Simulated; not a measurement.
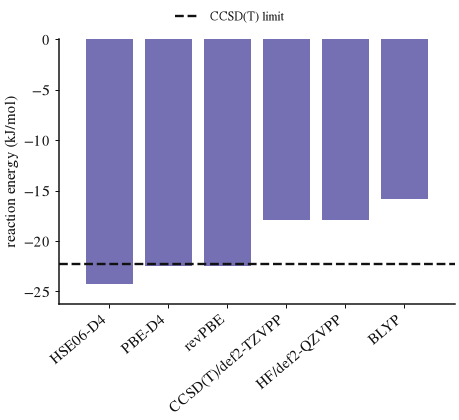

Electronic reaction energy of ZrHOCl₂F ([OH][Zr]([F])([Cl])[Cl]) + HCl (Cl) → ZrCl₃F ([F][Zr]([Cl])([Cl])[Cl]) + H₂O (O) (SMILES in brackets) at several levels (functionals in def2-TZVPP unless a basis is named), isolated molecules at PBE0-D4 triple-zeta geometries, minima by their frequencies, no zero-point or thermal terms. The line is frozen-core CCSD(T) at the basis limit (MP2 extrapolated from triple and quadruple zeta, plus CCSD(T) less MP2 in a smaller set). No dispersion term is added to revPBE and BLYP. The distance of CCSD(T)/def2-TZVPP to the limit includes basis error. Core potentials past Kr. The limit lies 4.3 kJ/mol from CCSD(T)/def2-TZVPP, so the line itself is uncertain by a part of that.

What do zero-point energy and temperature add?

Zero-point change 9.4 kJ/mol; at 298.15 K and 1 bar the CCSD(T) limit plus thermal terms gives an enthalpy of reaction of −13.3 and a free energy of −10.2 kJ/mol (harmonic PBE0-D4 modes, ideal gas).

What range do the values span, the line included?

From −24.3 kJ/mol (HSE06-D4) to −15.8 kJ/mol (BLYP).

Caveats: outer-core shells are correlated without core-valence functions, which makes the correlated values less sure.
